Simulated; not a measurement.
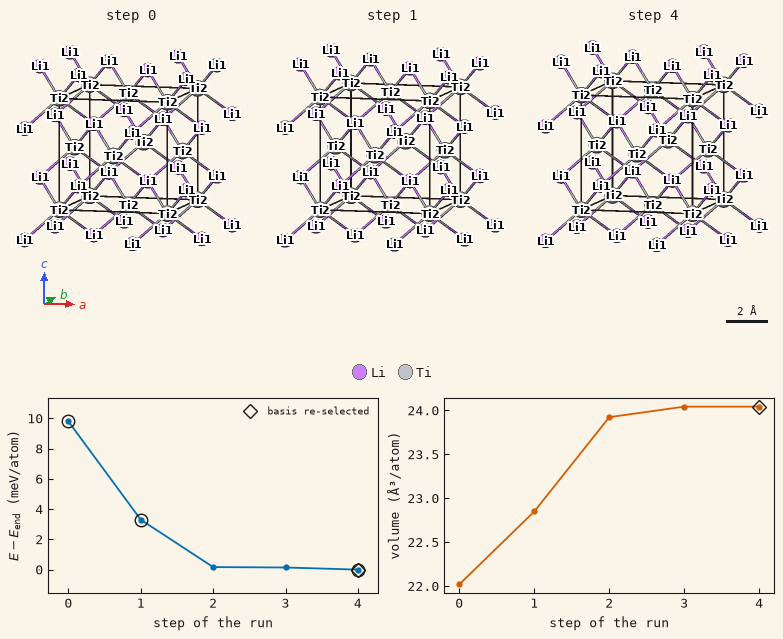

Frames of a relaxation of solid LiTi (a generated structure, set up in F-43m), marked on the history of the run. Style: ball-and-stick. Shown: the conventional cell (4 times the calculation's cell), slightly off an axis. Lengths and directions refer to the drawn axes.

Computed with DFT PBE, scalar-relativistic, plane waves, PAW.

Input
```yaml
crystal:
  lattice:
    - [0.0, 2.8028647239, 2.8028647239]
    - [2.8028647239, 0.0, 2.8028647239]
    - [2.8028647239, 2.8028647239, 0.0]
  atoms:
    - { symbol: Li, position: [0.25, 0.25, 0.25], spin: 0.2 }
    - { symbol: Ti, position: [0.0, 0.0, 0.0], spin: 1.62 }
basis:
  ecutwfc: 420
kpoints:
  mp_grid: { grid: [18, 18, 18] }
hamiltonian:
  xc: pbe
scf:
  occupations: { method: gaussian, width: 0.1 }
output:
  forces: true
  stress: true
  eigenvalues: true
  populations: true
  write_density: true
  write_potential: true
  elf: true
  volumetric_format: npy
magnetization:
  spin_polarized: true
relax:
  adjacent_minimum: "off"
  f_tol: 0.01
  max_steps: 80
  cell: { stress_tol: 0.05 }
```

Launched with:
```bash
dft run input.yaml --threads 1 --pin off --max-ram 2560MiB --backend cpu --events-out ev --progress --plain --runs-dir out
```

What happens along the run?

Answer. No atom moves by more than 0.005 Å relative to the cell. The drawn cell changes as follows: a = b = c 5.606 → 5.773 Å (+3.0 %); the volume changes by +9.2 %. Near-neighbour distances that change, for instance: Li1–Ti2 2.427 → 2.500 Å. The space group stays F-43m (No. 216). Over 3 accepted moves (4 points after the start) the energy falls by 9.8 meV per atom. All forces vanish by symmetry, so only the cell relaxes. The pressure goes from 1.65 to 0.01 GPa. At 1 point the geometry stayed and the basis and grid were re-selected for the new cell (energy shift of 0.1 meV per atom at most each time). Cost: 2 min on 1 thread of Arm Neoverse V2 (shared host), peak memory 0.57 GiB. Energy changes below include the shifts from bases selected anew. From step 0 to 1: volume +3.8 %, energy −6.5 meV per atom. From step 1 to 4: volume +5.2 %, energy −3.3 meV per atom.

```csv
step,"E − E(0), meV/atom","pressure, GPa","volume, Å³/atom",note
0,0.00,1.65,22.019,
1,-6.50,0.90,22.850,
2,-9.63,0.09,23.924,
3,-9.66,0.01,24.044,
4,-9.80,0.01,24.044,"same geometry, new basis"
```
